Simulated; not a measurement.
# Run report: AsH4, geometry relaxation

- system: AsH4, multiplicity 2
- method: UKS B3LYP-D4/def2-SVP

The input holds or restrains some coordinates. It belongs to a series of runs on one base structure; here: pulled along the bonds that form and break, towards end B.

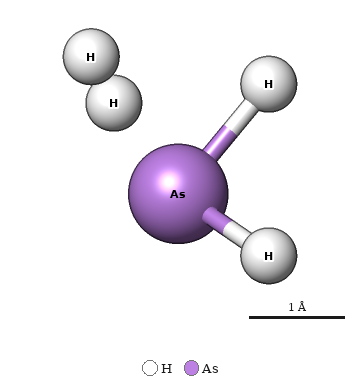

Figure 1. The structure as given in the input (ball-and-stick view, seen at an oblique angle). Bond lengths as drawn: As–H 1.50 Å.

The input:
```yaml
crystal:
  periodic: [false, false, false]
  atoms:
    - { symbol: H, position_ang: [-0.291, -0.8542, -0.5192] }
    - { symbol: As, position_ang: [0.444, 0.978, -0.3544] }
    - { symbol: H, position_ang: [-0.6678, -1.7509, -0.5022] }
    - { symbol: H, position_ang: [-0.7108, 1.2137, 0.5764] }
    - { symbol: H, position_ang: [1.2256, 0.4133, 0.7993] }
magnetization:
  spin_polarized: true
  initial_magnetization: 1
basis:
  gaussian: { orbitals: def2-SVP }
hamiltonian:
  xc: b3lyp
  dispersion: d4
relax:
  f_tol: 0.15
  max_steps: 25
  restrain:
    - { distance: [0, 2], at: 0.62, k: 30.0 }
    - { distance: [1, 0], at: 2.8, k: 30.0 }
```

Launched with:
```bash
dft run input.yaml --threads 1 --pin off --max-ram 2048MiB --backend cpu --events-out ev --progress --plain --runs-dir out
```

Log:
```
The last accepted step is kept in [file] (removed where the run ends without a failure and the disk answers)
Engine: dft, aarch64-unknown-linux-gnu
Functional definition: B3LYP
  parameter a0 = 0.2
  parameter ax = 0.72
  parameter ac = 0.81
  exchange = (1 - a0 - ax)*slater_x + ax*b88_x + a0*exact_x
  correlation = (1 - ac)*vwn_rpa_c + ac*lyp_c
554 factors; integrals over basis functions are off by at most 2.5e-4 eV
mean field evaluation 1: about -60897.5726 eV, gradient 7.9e0 eV
mean field evaluation 2: about -60897.7714 eV, gradient 5.6e0 eV
mean field evaluation 4: about -60897.8739 eV, gradient 3.1e-1 eV
mean field evaluation 8: about -60897.8768 eV, gradient 1.1e-2 eV
mean field evaluation 16: about -60897.8768 eV, gradient 1.9e-5 eV
mean field -60897.87678381 eV, -2237.9556937417 hartree, gradient 1.9e-5 eV, S^2 0.758482; 0 other end points of the search recorded, 0 dependent functions left out
the calculation of the forces begins
reference -60897.87696864 eV, -2237.9557005339 hartree; 19, 18 occupied and 33, 34 virtual orbitals, 554 factors
relax step   1: F+E_penalty+E_count = -60897.96884866 eV  Δ(F+E_penalty+E_count) = +0.000e0 eV  max|allowed force component| = 2.572e0 eV/Å  E_restraint = 11.92854807 eV  max|allowed force component, restraints' pulls added| = 3.505e1 eV/Å  Δτ_max = 0.0000 Å  (26 SCF iters, accepted)
  distance H 0 - H 2 = 0.9728 Å
  distance As 1 - H 0 = 1.9810 Å
these checks for a lower state are left out or cut short: starts, cluster_reference, orbital_swaps, neighbouring_geometries, increment
554 factors; integrals over basis functions are off by at most 2.3e-4 eV
mean field -60898.33256997 eV, -2237.9724435740 hartree, gradient 2.5e-5 eV, S^2 0.753168; 0 other end points of the search recorded, 0 dependent functions left out
the calculation of the forces begins
reference -60898.33274634 eV, -2237.9724500553 hartree; 19, 18 occupied and 33, 34 virtual orbitals, 554 factors
relax step   2: F+E_penalty+E_count = -60898.40458762 eV  Δ(F+E_penalty+E_count) = -4.357e-1 eV  max|allowed force component| = 1.189e0 eV/Å  E_restraint = 3.58900110 eV  max|allowed force component, restraints' pulls added| = 1.560e1 eV/Å  Δτ_max = 0.1950 Å  (29 SCF iters, accepted)
  distance H 0 - H 2 = 0.7371 Å
  distance As 1 - H 0 = 2.3251 Å
these checks for a lower state are left out or cut short: starts, cluster_reference, orbital_swaps, neighbouring_geometries, increment
554 factors; integrals over basis functions are off by at most 2.0e-4 eV
mean field -60898.20766764 eV, -2237.9678534981 hartree, gradient 1.8e-5 eV, S^2 0.752978; 0 other end points of the search recorded, 0 dependent functions left out
the calculation of the forces begins
reference -60898.20784823 eV, -2237.9678601347 hartree; 19, 18 occupied and 33, 34 virtual orbitals, 554 factors
relax step   3: F+E_penalty+E_count = -60898.27624881 eV  Δ(F+E_penalty+E_count) = +1.283e-1 eV  max|allowed force component| = 4.292e0 eV/Å  E_restraint = 0.31839060 eV  max|allowed force component, restraints' pulls added| = 3.626e0 eV/Å  Δτ_max = 0.1985 Å  (28 SCF iters, accepted)
  distance H 0 - H 2 = 0.6661 Å
  distance As 1 - H 0 = 2.6618 Å
these checks for a lower state are left out or cut short: starts, cluster_reference, orbital_swaps, neighbouring_geometries, increment
554 factors; integrals over basis functions are off by at most 2.9e-4 eV
mean field evaluation 32: about -60898.3530 eV, gradient 1.7e-1 eV
mean field -60898.35429392 eV, -2237.9732419143 hartree, gradient 1.0e-5 eV, S^2 0.752748; 0 other end points of the search recorded, 0 dependent functions left out
the calculation of the forces begins
reference -60898.35447469 eV, -2237.9732485576 hartree; 19, 18 occupied and 33, 34 virtual orbitals, 554 factors
relax step   4: F+E_penalty+E_count = -60898.42039003 eV  Δ(F+E_penalty+E_count) = -1.441e-1 eV  max|allowed force component| = 2.194e0 eV/Å  E_restraint = 0.11400660 eV  max|allowed force component, restraints' pulls added| = 9.517e-1 eV/Å  Δτ_max = 0.1511 Å  (27 SCF iters, accepted)
  distance H 0 - H 2 = 0.7071 Å
  distance As 1 - H 0 = 2.8047 Å
these checks for a lower state are left out or cut short: starts, cluster_reference, orbital_swaps, neighbouring_geometries, increment
554 factors; integrals over basis functions are off by at most 2.3e-4 eV
mean field -60898.38384431 eV, -2237.9743278714 hartree, gradient 9.6e-6 eV, S^2 0.752855; 0 other end points of the search recorded, 0 dependent functions left out
the calculation of the forces begins
reference -60898.38402641 eV, -2237.9743345634 hartree; 19, 18 occupied and 33, 34 virtual orbitals, 554 factors
relax step   5: F+E_penalty+E_count = -60898.44973240 eV  Δ(F+E_penalty+E_count) = -2.934e-2 eV  max|allowed force component| = 2.356e0 eV/Å  E_restraint = 0.10431435 eV  max|allowed force component, restraints' pulls added| = 3.055e-2 eV/Å  Δτ_max = 0.0449 Å  (28 SCF iters, accepted)
  distance H 0 - H 2 = 0.7033 Å
  distance As 1 - H 0 = 2.8028 Å
```

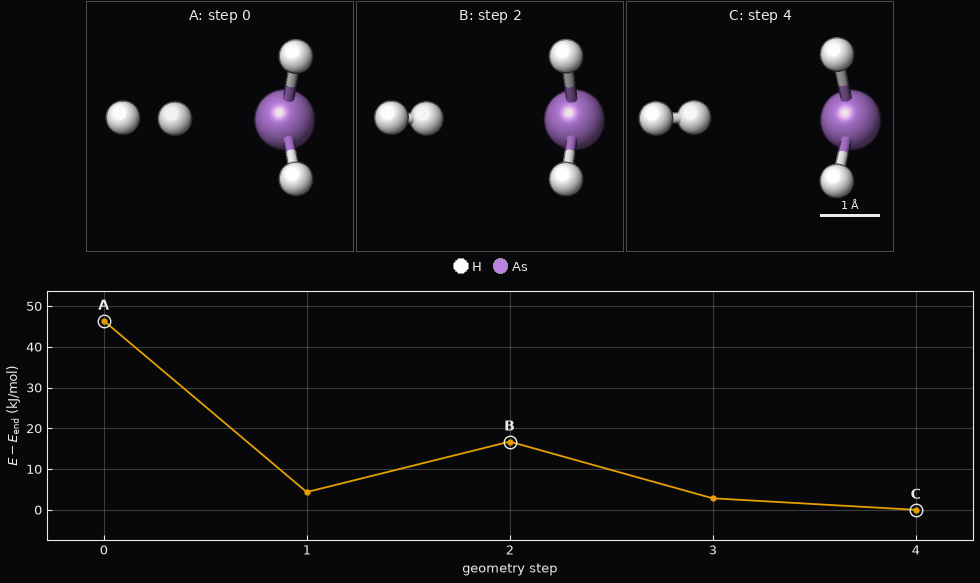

Figure 2. Frames of the restrained relaxation (ball-and-stick view, seen on its broad side) above the curves, on which the letters mark them (the first geometry is step 0 here and step 1 in the log).

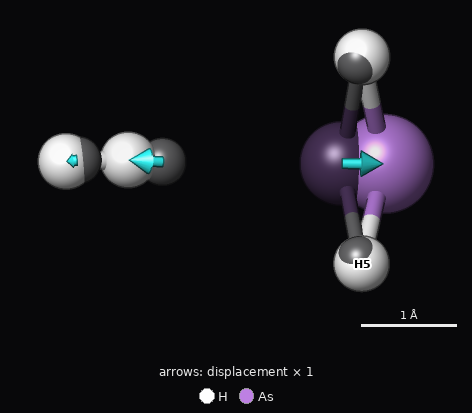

Figure 3. Start (faint) and end (solid) with the displacements as teal arrows, at true length (ball-and-stick view, seen on its broad side). The two geometries are laid on each other by the best rigid fit. As2 moves most after the best rigid fit: 0.45 Å. Largest moves by element: As 0.45 Å, H 0.38 Å. Distances before and after: H1–H3 0.973 → 0.703 Å, As2–H4 1.502 → 1.533 Å. New bonds form: H1–H3 (0.97 → 0.70 Å). The energy falls by 46.4 kJ/mol in 4 geometry steps. Largest force component: 2.6 eV/Å at the start, 2.4 eV/Å at the end. (Atoms are counted from 1 in the order of the input.)

```
554 factors; integrals over basis functions are off by at most 2.3e-4 eV
mean field -60898.38384431 eV, -2237.9743278714 hartree, gradient 9.6e-6 eV, S^2 0.752855; 1 other end points of the search recorded, 0 dependent functions left out
the calculation of the forces begins
reference -60898.38402641 eV, -2237.9743345634 hartree; 19, 18 occupied and 33, 34 virtual orbitals, 554 factors
Total energy: -60898.44991450 eV, -2237.9767559059 hartree
Atom 0 at    -0.450831    -1.205440    -0.529489 Å, force     0.840554     2.252991    -0.005802 eV/Å
Atom 1 at     0.597319     1.377066    -0.233390 Å, force     0.039189     0.085209    -0.021704 eV/Å
Atom 2 at    -0.696430    -1.864495    -0.534253 Å, force    -0.880118    -2.355971    -0.020884 eV/Å
Atom 3 at    -0.725103     1.262043     0.533051 Å, force    -0.028979     0.020414     0.021459 eV/Å
Atom 4 at     1.275045     0.430726     0.763980 Å, force     0.029355    -0.002643     0.026931 eV/Å
Dipole moment:    -0.015667    -0.022784     0.056899 e Å
```

Trajectory as extended XYZ (Å, eV, eV/Å), 5 frames, from step=1 to step=5:
```
5
Properties=species:S:1:pos:R:3:forces:R:3 step=1 energy=-60897.96885
H    -0.2910   -0.8542   -0.5192   -1.0674  -2.5723  -0.0882
As    0.4440    0.9780   -0.3544    0.2356   0.3433  -0.5693
H    -0.6678   -1.7509   -0.5022    0.9364   2.2316  -0.0112
H    -0.7108    1.2137    0.5764   -0.5057   0.1822   0.2946
H     1.2256    0.4133    0.7993    0.4011  -0.1848   0.3742
5
Properties=species:S:1:pos:R:3:forces:R:3 step=2 energy=-60898.40459
H    -0.3640   -1.0345   -0.5325    0.3538   0.8105  -0.1149
As    0.4996    1.1159   -0.3427    0.1541   0.3342   0.0358
H    -0.6516   -1.7125   -0.5031   -0.5039  -1.1893   0.0581
H    -0.7128    1.2167    0.5774   -0.2184   0.1080  -0.0053
H     1.2287    0.4143    0.8007    0.2145  -0.0634   0.0263
5
Properties=species:S:1:pos:R:3:forces:R:3 step=3 energy=-60898.27625
H    -0.4159   -1.1630   -0.5421    1.7611   4.1204  -0.2625
As    0.5712    1.2980   -0.3092   -0.1585  -0.2074   0.7130
H    -0.6767   -1.7750   -0.5087   -1.8281  -4.2921   0.2283
H    -0.7115    1.2217    0.5683    0.1516   0.1712  -0.3311
H     1.2330    0.4182    0.7916    0.0740   0.2079  -0.3476
5
Properties=species:S:1:pos:R:3:forces:R:3 step=4 energy=-60898.42039
H    -0.4530   -1.1884   -0.5305    0.7287   2.0873  -0.0909
As    0.5987    1.3896   -0.1922    0.4054   0.7195  -0.9345
H    -0.6859   -1.8557   -0.5098   -0.7697  -2.1944   0.0600
H    -0.7108    1.2380    0.5036   -0.7111  -0.0843   0.4209
H     1.2511    0.4164    0.7289    0.3468  -0.5281   0.5445
5
Properties=species:S:1:pos:R:3:forces:R:3 step=5 energy=-60898.44973
H    -0.4508   -1.2054   -0.5295    0.8406   2.2530  -0.0058
As    0.5973    1.3771   -0.2334    0.0392   0.0852  -0.0217
H    -0.6964   -1.8645   -0.5343   -0.8801  -2.3560  -0.0209
H    -0.7251    1.2620    0.5331   -0.0290   0.0204   0.0215
H     1.2750    0.4307    0.7640    0.0294  -0.0026   0.0269
```

Key numbers:

- outcome: converged under the restraints of the input
- total energy: −60898.4499 eV
- mean-field energy: −60898.3840 eV
- ⟨S²⟩: 0.753
- largest force (length of the vector) at the end, held atoms and coordinates included: 2.515 eV/Å
- hardware: 1 thread of Arm Neoverse N1, 24 GiB of memory available, shared host
- wall time: 15 s
- peak memory: 0.12 GiB
